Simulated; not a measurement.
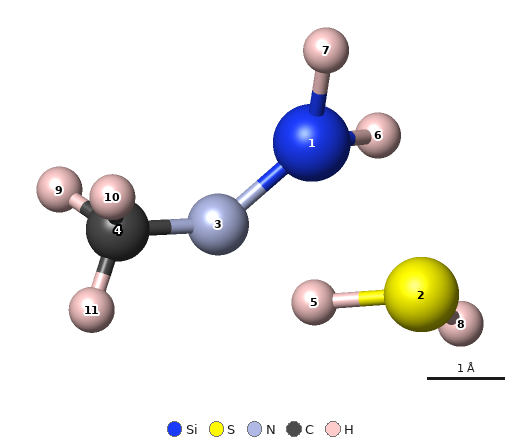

Fig. 1: The structure as given in the input (ball-and-stick view, seen at a tilt; atoms are numbered from 1 in the order of the input). Bond lengths as drawn: C–H 1.11 Å, C–N 1.44 Å, H–S 1.35 to 1.47 Å, H–Si 1.48 to 1.50 Å and N–Si 1.63 Å.

Molecular dynamics, with input and output: CH₇NSSi (part 1 of 3)

System: CH₇NSSi.
Method: RKS B3LYP/def2-SVP.

It belongs to a series of runs on one base structure; here: dynamics from the highest image of the converged band. Figures and captions count atoms from 1; the log counts them from 0 in places.

The input:
```yaml
crystal:
  periodic: [false, false, false]
  atoms:
    - { symbol: Si, position_ang: [-0.37329, -1.028283, -0.672153] }
    - { symbol: S, position_ang: [2.140994, -1.221896, 0.118635] }
    - { symbol: "N", position_ang: [-0.429453, 0.253008, 0.328339] }
    - { symbol: C, position_ang: [-0.748235, 1.653837, 0.22091] }
    - { symbol: H, position_ang: [1.147232, -0.280959, 0.663883] }
    - { symbol: H, position_ang: [-0.694655, -2.386055, -0.166775] }
    - { symbol: H, position_ang: [-0.403952, -1.016846, -2.170786] }
    - { symbol: H, position_ang: [1.894957, -2.172715, 1.051127] }
    - { symbol: H, position_ang: [-1.838587, 1.8409, 0.269363] }
    - { symbol: H, position_ang: [-0.386251, 2.143191, -0.707895] }
    - { symbol: H, position_ang: [-0.308859, 2.215818, 1.065354] }
basis:
  gaussian: { orbitals: def2-SVP }
hamiltonian:
  xc: b3lyp
md:
  timestep: 0.5
  n_steps: 200
  ensemble: nve
  temperature: 300.0
  initial_velocities: maxwell_boltzmann
  seed: 5865
```

Machine: 2 threads of INTEL XEON PLATINUM @ 2.10GHz (Emerald Rapids), 24 GiB of memory available, shared host.

Launched with:
```bash
dft run input.yaml --threads 2 --pin off --max-ram 3072MiB --backend cpu --events-out ev --progress --plain --runs-dir out
```

Output:
```
Engine: dft, x86_64-unknown-linux-gnu
Functional definition: B3LYP
  parameter a0 = 0.2
  parameter ax = 0.72
  parameter ac = 0.81
  exchange = (1 - a0 - ax)*slater_x + ax*b88_x + a0*exact_x
  correlation = (1 - ac)*vwn_rpa_c + ac*lyp_c
1057 factors; integrals over basis functions are off by at most 5.5e-4 eV
mean field evaluation 1: about -21336.0674 eV, gradient 6.4e1 eV
mean field evaluation 2: about -21270.0022 eV, gradient 1.5e2 eV
mean field evaluation 4: about -21345.2970 eV, gradient 1.2e1 eV
mean field evaluation 8: about -21345.6370 eV, gradient 5.7e-1 eV
mean field evaluation 16: about -21345.6379 eV, gradient 3.0e-5 eV
mean field -21345.63791827 eV, -784.4377249035 hartree, gradient 3.0e-5 eV, S^2 0.000000; 0 other end points of the search recorded, 0 dependent functions left out
the calculation of the forces begins
reference -21345.63817252 eV, -784.4377342468 hartree; 25, 25 occupied and 74, 74 virtual orbitals, 1057 factors
md step     0: t =     0.00 fs  T =   300.0 K  F+E_penalty+E_count = -21345.63791827 eV  E_kin = 0.349002 eV  conserved = -21345.28891627 eV  (28 SCF iters)
these checks for a lower state are left out or cut short: starts, cluster_reference, orbital_swaps, neighbouring_geometries, increment
1057 factors; integrals over basis functions are off by at most 5.5e-4 eV
mean field -21345.63240894 eV, -784.4375224391 hartree, gradient 7.0e-5 eV, S^2 0.000000; 0 other end points of the search recorded, 0 dependent functions left out
the calculation of the forces begins
reference -21345.63266315 eV, -784.4375317814 hartree; 25, 25 occupied and 74, 74 virtual orbitals, 1057 factors
md step     1: t =     0.50 fs  T =   295.3 K  F+E_penalty+E_count = -21345.63240894 eV  E_kin = 0.343574 eV  conserved = -21345.28883455 eV  (28 SCF iters)
[... from here on the SCF iterations and repeated set-up lines of each step are left out, up to the last step ...]
md step     2: t =     1.00 fs  T =   282.4 K  F+E_penalty+E_count = -21345.61720050 eV  E_kin = 0.328573 eV  conserved = -21345.28862774 eV  (27 SCF iters)
md step     3: t =     1.50 fs  T =   264.0 K  F+E_penalty+E_count = -21345.59552270 eV  E_kin = 0.307164 eV  conserved = -21345.28835881 eV  (28 SCF iters)
md step     4: t =     2.00 fs  T =   243.7 K  F+E_penalty+E_count = -21345.57159876 eV  E_kin = 0.283497 eV  conserved = -21345.28810225 eV  (28 SCF iters)
md step     5: t =     2.50 fs  T =   224.8 K  F+E_penalty+E_count = -21345.54947555 eV  E_kin = 0.261553 eV  conserved = -21345.28792256 eV  (26 SCF iters)
md step     6: t =     3.00 fs  T =   209.9 K  F+E_penalty+E_count = -21345.53200000 eV  E_kin = 0.244142 eV  conserved = -21345.28785783 eV  (25 SCF iters)
md step     7: t =     3.50 fs  T =   199.7 K  F+E_penalty+E_count = -21345.52021429 eV  E_kin = 0.232304 eV  conserved = -21345.28791038 eV  (25 SCF iters)
md step     8: t =     4.00 fs  T =   193.6 K  F+E_penalty+E_count = -21345.51330723 eV  E_kin = 0.225256 eV  conserved = -21345.28805119 eV  (25 SCF iters)
md step     9: t =     4.50 fs  T =   189.8 K  F+E_penalty+E_count = -21345.50906565 eV  E_kin = 0.220834 eV  conserved = -21345.28823186 eV  (25 SCF iters)
md step    10: t =     5.00 fs  T =   185.9 K  F+E_penalty+E_count = -21345.50464040 eV  E_kin = 0.216242 eV  conserved = -21345.28839867 eV  (28 SCF iters)
md step    11: t =     5.50 fs  T =   179.6 K  F+E_penalty+E_count = -21345.49741270 eV  E_kin = 0.208911 eV  conserved = -21345.28850178 eV  (28 SCF iters)
md step    12: t =     6.00 fs  T =   169.6 K  F+E_penalty+E_count = -21345.48579691 eV  E_kin = 0.197294 eV  conserved = -21345.28850314 eV  (27 SCF iters)
md step    13: t =     6.50 fs  T =   156.0 K  F+E_penalty+E_count = -21345.46984368 eV  E_kin = 0.181458 eV  conserved = -21345.28838560 eV  (28 SCF iters)
md step    14: t =     7.00 fs  T =   140.4 K  F+E_penalty+E_count = -21345.45148693 eV  E_kin = 0.163322 eV  conserved = -21345.28816529 eV  (25 SCF iters)
md step    15: t =     7.50 fs  T =   125.8 K  F+E_penalty+E_count = -21345.43425361 eV  E_kin = 0.146355 eV  conserved = -21345.28789897 eV  (25 SCF iters)
md step    16: t =     8.00 fs  T =   115.8 K  F+E_penalty+E_count = -21345.42234760 eV  E_kin = 0.134673 eV  conserved = -21345.28767431 eV  (25 SCF iters)
md step    17: t =     8.50 fs  T =   113.2 K  F+E_penalty+E_count = -21345.41928037 eV  E_kin = 0.131701 eV  conserved = -21345.28757889 eV  (25 SCF iters)
md step    18: t =     9.00 fs  T =   119.4 K  F+E_penalty+E_count = -21345.42653416 eV  E_kin = 0.138877 eV  conserved = -21345.28765721 eV  (25 SCF iters)
md step    19: t =     9.50 fs  T =   133.2 K  F+E_penalty+E_count = -21345.44287805 eV  E_kin = 0.154989 eV  conserved = -21345.28788876 eV  (25 SCF iters)
md step    20: t =    10.00 fs  T =   151.7 K  F+E_penalty+E_count = -21345.46469541 eV  E_kin = 0.176501 eV  conserved = -21345.28819453 eV  (26 SCF iters)
md step    21: t =    10.50 fs  T =   170.8 K  F+E_penalty+E_count = -21345.48720165 eV  E_kin = 0.198728 eV  conserved = -21345.28847379 eV  (29 SCF iters)
md step    22: t =    11.00 fs  T =   186.8 K  F+E_penalty+E_count = -21345.50600507 eV  E_kin = 0.217360 eV  conserved = -21345.28864489 eV  (28 SCF iters)
md step    23: t =    11.50 fs  T =   197.5 K  F+E_penalty+E_count = -21345.51838915 eV  E_kin = 0.229719 eV  conserved = -21345.28867014 eV  (28 SCF iters)
md step    24: t =    12.00 fs  T =   202.3 K  F+E_penalty+E_count = -21345.52392038 eV  E_kin = 0.235360 eV  conserved = -21345.28856024 eV  (28 SCF iters)
md step    25: t =    12.50 fs  T =   202.8 K  F+E_penalty+E_count = -21345.52429825 eV  E_kin = 0.235934 eV  conserved = -21345.28836403 eV  (27 SCF iters)
md step    26: t =    13.00 fs  T =   201.5 K  F+E_penalty+E_count = -21345.52259569 eV  E_kin = 0.234444 eV  conserved = -21345.28815145 eV  (28 SCF iters)
md step    27: t =    13.50 fs  T =   201.3 K  F+E_penalty+E_count = -21345.52216073 eV  E_kin = 0.234168 eV  conserved = -21345.28799276 eV  (27 SCF iters)
md step    28: t =    14.00 fs  T =   204.2 K  F+E_penalty+E_count = -21345.52550905 eV  E_kin = 0.237571 eV  conserved = -21345.28793794 eV  (27 SCF iters)
md step    29: t =    14.50 fs  T =   211.1 K  F+E_penalty+E_count = -21345.53353129 eV  E_kin = 0.245529 eV  conserved = -21345.28800189 eV  (27 SCF iters)
md step    30: t =    15.00 fs  T =   221.0 K  F+E_penalty+E_count = -21345.54524197 eV  E_kin = 0.257077 eV  conserved = -21345.28816520 eV  (27 SCF iters)
md step    31: t =    15.50 fs  T =   231.8 K  F+E_penalty+E_count = -21345.55809302 eV  E_kin = 0.269713 eV  conserved = -21345.28838019 eV  (27 SCF iters)
md step    32: t =    16.00 fs  T =   240.8 K  F+E_penalty+E_count = -21345.56871319 eV  E_kin = 0.280124 eV  conserved = -21345.28858909 eV  (28 SCF iters)
md step    33: t =    16.50 fs  T =   245.1 K  F+E_penalty+E_count = -21345.57382554 eV  E_kin = 0.285089 eV  conserved = -21345.28873677 eV  (28 SCF iters)
md step    34: t =    17.00 fs  T =   242.7 K  F+E_penalty+E_count = -21345.57113558 eV  E_kin = 0.282356 eV  conserved = -21345.28877914 eV  (28 SCF iters)
md step    35: t =    17.50 fs  T =   233.2 K  F+E_penalty+E_count = -21345.56003652 eV  E_kin = 0.271345 eV  conserved = -21345.28869154 eV  (28 SCF iters)
md step    36: t =    18.00 fs  T =   217.9 K  F+E_penalty+E_count = -21345.54198570 eV  E_kin = 0.253506 eV  conserved = -21345.28847999 eV  (27 SCF iters)
md step    37: t =    18.50 fs  T =   199.6 K  F+E_penalty+E_count = -21345.52037923 eV  E_kin = 0.232188 eV  conserved = -21345.28819093 eV  (28 SCF iters)
md step    38: t =    19.00 fs  T =   182.1 K  F+E_penalty+E_count = -21345.49979346 eV  E_kin = 0.211886 eV  conserved = -21345.28790792 eV  (25 SCF iters)
md step    39: t =    19.50 fs  T =   169.3 K  F+E_penalty+E_count = -21345.48466901 eV  E_kin = 0.196943 eV  conserved = -21345.28772645 eV  (24 SCF iters)
md step    40: t =    20.00 fs  T =   163.4 K  F+E_penalty+E_count = -21345.47783764 eV  E_kin = 0.190125 eV  conserved = -21345.28771273 eV  (24 SCF iters)
md step    41: t =    20.50 fs  T =   164.7 K  F+E_penalty+E_count = -21345.47951433 eV  E_kin = 0.191645 eV  conserved = -21345.28786930 eV  (25 SCF iters)
md step    42: t =    21.00 fs  T =   171.2 K  F+E_penalty+E_count = -21345.48726234 eV  E_kin = 0.199131 eV  conserved = -21345.28813112 eV  (25 SCF iters)
md step    43: t =    21.50 fs  T =   179.3 K  F+E_penalty+E_count = -21345.49698955 eV  E_kin = 0.208594 eV  conserved = -21345.28839570 eV  (28 SCF iters)
md step    44: t =    22.00 fs  T =   185.6 K  F+E_penalty+E_count = -21345.50453277 eV  E_kin = 0.215966 eV  conserved = -21345.28856648 eV  (28 SCF iters)
md step    45: t =    22.50 fs  T =   187.9 K  F+E_penalty+E_count = -21345.50716328 eV  E_kin = 0.218575 eV  conserved = -21345.28858818 eV  (28 SCF iters)
md step    46: t =    23.00 fs  T =   185.7 K  F+E_penalty+E_count = -21345.50446840 eV  E_kin = 0.216008 eV  conserved = -21345.28846012 eV  (27 SCF iters)
md step    47: t =    23.50 fs  T =   180.6 K  F+E_penalty+E_count = -21345.49838531 eV  E_kin = 0.210155 eV  conserved = -21345.28823062 eV  (28 SCF iters)
md step    48: t =    24.00 fs  T =   175.8 K  F+E_penalty+E_count = -21345.49246647 eV  E_kin = 0.204490 eV  conserved = -21345.28797598 eV  (26 SCF iters)
md step    49: t =    24.50 fs  T =   174.4 K  F+E_penalty+E_count = -21345.49067679 eV  E_kin = 0.202899 eV  conserved = -21345.28777795 eV  (26 SCF iters)
md step    50: t =    25.00 fs  T =   179.2 K  F+E_penalty+E_count = -21345.49611656 eV  E_kin = 0.208421 eV  conserved = -21345.28769600 eV  (25 SCF iters)
md step    51: t =    25.50 fs  T =   191.1 K  F+E_penalty+E_count = -21345.51008346 eV  E_kin = 0.222334 eV  conserved = -21345.28774972 eV  (25 SCF iters)
md step    52: t =    26.00 fs  T =   209.6 K  F+E_penalty+E_count = -21345.53174628 eV  E_kin = 0.243829 eV  conserved = -21345.28791762 eV  (25 SCF iters)
md step    53: t =    26.50 fs  T =   232.4 K  F+E_penalty+E_count = -21345.55846221 eV  E_kin = 0.270312 eV  conserved = -21345.28815013 eV  (27 SCF iters)
md step    54: t =    27.00 fs  T =   256.3 K  F+E_penalty+E_count = -21345.58654558 eV  E_kin = 0.298158 eV  conserved = -21345.28838789 eV  (28 SCF iters)
md step    55: t =    27.50 fs  T =   278.2 K  F+E_penalty+E_count = -21345.61220334 eV  E_kin = 0.323626 eV  conserved = -21345.28857716 eV  (28 SCF iters)
md step    56: t =    28.00 fs  T =   295.5 K  F+E_penalty+E_count = -21345.63239879 eV  E_kin = 0.343721 eV  conserved = -21345.28867748 eV  (28 SCF iters)
md step    57: t =    28.50 fs  T =   306.7 K  F+E_penalty+E_count = -21345.64550329 eV  E_kin = 0.356836 eV  conserved = -21345.28866687 eV  (28 SCF iters)
md step    58: t =    29.00 fs  T =   312.1 K  F+E_penalty+E_count = -21345.65164174 eV  E_kin = 0.363093 eV  conserved = -21345.28854830 eV  (27 SCF iters)
md step    59: t =    29.50 fs  T =   313.1 K  F+E_penalty+E_count = -21345.65263242 eV  E_kin = 0.364278 eV  conserved = -21345.28835486 eV  (27 SCF iters)
md step    60: t =    30.00 fs  T =   312.3 K  F+E_penalty+E_count = -21345.65144979 eV  E_kin = 0.363302 eV  conserved = -21345.28814740 eV  (28 SCF iters)
md step    61: t =    30.50 fs  T =   312.3 K  F+E_penalty+E_count = -21345.65126806 eV  E_kin = 0.363269 eV  conserved = -21345.28799947 eV  (28 SCF iters)
md step    62: t =    31.00 fs  T =   314.9 K  F+E_penalty+E_count = -21345.65434693 eV  E_kin = 0.366382 eV  conserved = -21345.28796498 eV  (26 SCF iters)
md step    63: t =    31.50 fs  T =   320.7 K  F+E_penalty+E_count = -21345.66119830 eV  E_kin = 0.373141 eV  conserved = -21345.28805742 eV  (28 SCF iters)
md step    64: t =    32.00 fs  T =   328.5 K  F+E_penalty+E_count = -21345.67039047 eV  E_kin = 0.382150 eV  conserved = -21345.28824068 eV  (29 SCF iters)
md step    65: t =    32.50 fs  T =   335.8 K  F+E_penalty+E_count = -21345.67909831 eV  E_kin = 0.390653 eV  conserved = -21345.28844569 eV  (28 SCF iters)
md step    66: t =    33.00 fs  T =   340.0 K  F+E_penalty+E_count = -21345.68416223 eV  E_kin = 0.395564 eV  conserved = -21345.28859819 eV  (28 SCF iters)
md step    67: t =    33.50 fs  T =   339.2 K  F+E_penalty+E_count = -21345.68323594 eV  E_kin = 0.394591 eV  conserved = -21345.28864522 eV  (28 SCF iters)
md step    68: t =    34.00 fs  T =   332.7 K  F+E_penalty+E_count = -21345.67562232 eV  E_kin = 0.387055 eV  conserved = -21345.28856769 eV  (28 SCF iters)
md step    69: t =    34.50 fs  T =   321.6 K  F+E_penalty+E_count = -21345.66257176 eV  E_kin = 0.374187 eV  conserved = -21345.28838461 eV  (27 SCF iters)
md step    70: t =    35.00 fs  T =   308.5 K  F+E_penalty+E_count = -21345.64699015 eV  E_kin = 0.358845 eV  conserved = -21345.28814511 eV  (28 SCF iters)
md step    71: t =    35.50 fs  T =   296.3 K  F+E_penalty+E_count = -21345.63266591 eV  E_kin = 0.344751 eV  conserved = -21345.28791520 eV  (27 SCF iters)
md step    72: t =    36.00 fs  T =   288.4 K  F+E_penalty+E_count = -21345.62323450 eV  E_kin = 0.335476 eV  conserved = -21345.28775805 eV  (26 SCF iters)
md step    73: t =    36.50 fs  T =   286.7 K  F+E_penalty+E_count = -21345.62118697 eV  E_kin = 0.333472 eV  conserved = -21345.28771454 eV  (26 SCF iters)
md step    74: t =    37.00 fs  T =   291.8 K  F+E_penalty+E_count = -21345.62722892 eV  E_kin = 0.339438 eV  conserved = -21345.28779051 eV  (25 SCF iters)
md step    75: t =    37.50 fs  T =   302.8 K  F+E_penalty+E_count = -21345.64018191 eV  E_kin = 0.352224 eV  conserved = -21345.28795792 eV  (25 SCF iters)
md step    76: t =    38.00 fs  T =   317.4 K  F+E_penalty+E_count = -21345.65741680 eV  E_kin = 0.369250 eV  conserved = -21345.28816717 eV  (27 SCF iters)
md step    77: t =    38.50 fs  T =   332.9 K  F+E_penalty+E_count = -21345.67563567 eV  E_kin = 0.387273 eV  conserved = -21345.28836251 eV  (27 SCF iters)
md step    78: t =    39.00 fs  T =   346.6 K  F+E_penalty+E_count = -21345.69176082 eV  E_kin = 0.403266 eV  conserved = -21345.28849449 eV  (27 SCF iters)
md step    79: t =    39.50 fs  T =   356.9 K  F+E_penalty+E_count = -21345.70372760 eV  E_kin = 0.415199 eV  conserved = -21345.28852827 eV  (28 SCF iters)
md step    80: t =    40.00 fs  T =   363.2 K  F+E_penalty+E_count = -21345.71103432 eV  E_kin = 0.422581 eV  conserved = -21345.28845295 eV  (27 SCF iters)
md step    81: t =    40.50 fs  T =   366.7 K  F+E_penalty+E_count = -21345.71491080 eV  E_kin = 0.426625 eV  conserved = -21345.28828586 eV  (27 SCF iters)
md step    82: t =    41.00 fs  T =   369.6 K  F+E_penalty+E_count = -21345.71800118 eV  E_kin = 0.429921 eV  conserved = -21345.28807995 eV  (27 SCF iters)
md step    83: t =    41.50 fs  T =   374.5 K  F+E_penalty+E_count = -21345.72352431 eV  E_kin = 0.435614 eV  conserved = -21345.28790999 eV  (27 SCF iters)
md step    84: t =    42.00 fs  T =   383.6 K  F+E_penalty+E_count = -21345.73411025 eV  E_kin = 0.446264 eV  conserved = -21345.28784655 eV  (27 SCF iters)
md step    85: t =    42.50 fs  T =   397.8 K  F+E_penalty+E_count = -21345.75071972 eV  E_kin = 0.462796 eV  conserved = -21345.28792385 eV  (27 SCF iters)
md step    86: t =    43.00 fs  T =   416.0 K  F+E_penalty+E_count = -21345.77211892 eV  E_kin = 0.483995 eV  conserved = -21345.28812400 eV  (29 SCF iters)
md step    87: t =    43.50 fs  T =   435.6 K  F+E_penalty+E_count = -21345.79516261 eV  E_kin = 0.506780 eV  conserved = -21345.28838310 eV  (26 SCF iters)
md step    88: t =    44.00 fs  T =   453.1 K  F+E_penalty+E_count = -21345.81577745 eV  E_kin = 0.527158 eV  conserved = -21345.28861918 eV  (27 SCF iters)
md step    89: t =    44.50 fs  T =   465.4 K  F+E_penalty+E_count = -21345.83023154 eV  E_kin = 0.541469 eV  conserved = -21345.28876261 eV  (27 SCF iters)
md step    90: t =    45.00 fs  T =   470.6 K  F+E_penalty+E_count = -21345.83622089 eV  E_kin = 0.547442 eV  conserved = -21345.28877867 eV  (27 SCF iters)
md step    91: t =    45.50 fs  T =   468.3 K  F+E_penalty+E_count = -21345.83343868 eV  E_kin = 0.544768 eV  conserved = -21345.28867078 eV  (27 SCF iters)
md step    92: t =    46.00 fs  T =   459.9 K  F+E_penalty+E_count = -21345.82352865 eV  E_kin = 0.535052 eV  conserved = -21345.28847710 eV  (27 SCF iters)
md step    93: t =    46.50 fs  T =   448.1 K  F+E_penalty+E_count = -21345.80949183 eV  E_kin = 0.521235 eV  conserved = -21345.28825721 eV  (27 SCF iters)
md step    94: t =    47.00 fs  T =   435.5 K  F+E_penalty+E_count = -21345.79475566 eV  E_kin = 0.506682 eV  conserved = -21345.28807413 eV  (27 SCF iters)
md step    95: t =    47.50 fs  T =   424.8 K  F+E_penalty+E_count = -21345.78219277 eV  E_kin = 0.494219 eV  conserved = -21345.28797401 eV  (27 SCF iters)
md step    96: t =    48.00 fs  T =   417.3 K  F+E_penalty+E_count = -21345.77339260 eV  E_kin = 0.485419 eV  conserved = -21345.28797335 eV  (27 SCF iters)
md step    97: t =    48.50 fs  T =   412.9 K  F+E_penalty+E_count = -21345.76839060 eV  E_kin = 0.480333 eV  conserved = -21345.28805780 eV  (27 SCF iters)
md step    98: t =    49.00 fs  T =   410.6 K  F+E_penalty+E_count = -21345.76588478 eV  E_kin = 0.477694 eV  conserved = -21345.28819043 eV  (27 SCF iters)
md step    99: t =    49.50 fs  T =   408.7 K  F+E_penalty+E_count = -21345.76380874 eV  E_kin = 0.475483 eV  conserved = -21345.28832546 eV  (25 SCF iters)
md step   100: t =    50.00 fs  T =   405.4 K  F+E_penalty+E_count = -21345.76005695 eV  E_kin = 0.471637 eV  conserved = -21345.28841959 eV  (25 SCF iters)
md step   101: t =    50.50 fs  T =   399.5 K  F+E_penalty+E_count = -21345.75318356 eV  E_kin = 0.464746 eV  conserved = -21345.28843774 eV  (25 SCF iters)
md step   102: t =    51.00 fs  T =   390.8 K  F+E_penalty+E_count = -21345.74295121 eV  E_kin = 0.454588 eV  conserved = -21345.28836294 eV  (26 SCF iters)
md step   103: t =    51.50 fs  T =   380.3 K  F+E_penalty+E_count = -21345.73059681 eV  E_kin = 0.442395 eV  conserved = -21345.28820183 eV  (26 SCF iters)
md step   104: t =    52.00 fs  T =   370.2 K  F+E_penalty+E_count = -21345.71869022 eV  E_kin = 0.430697 eV  conserved = -21345.28799359 eV  (27 SCF iters)
md step   105: t =    52.50 fs  T =   363.3 K  F+E_penalty+E_count = -21345.71049421 eV  E_kin = 0.422688 eV  conserved = -21345.28780666 eV  (27 SCF iters)
```

Time and hardware: the B3LYP/def2-SVP dynamics run behind this (11 atoms in its input) took 4.5 min of wall time on 2 threads of Intel Xeon Platinum 8581C (Emerald Rapids). The machine was shared with other jobs. The program was a development build.
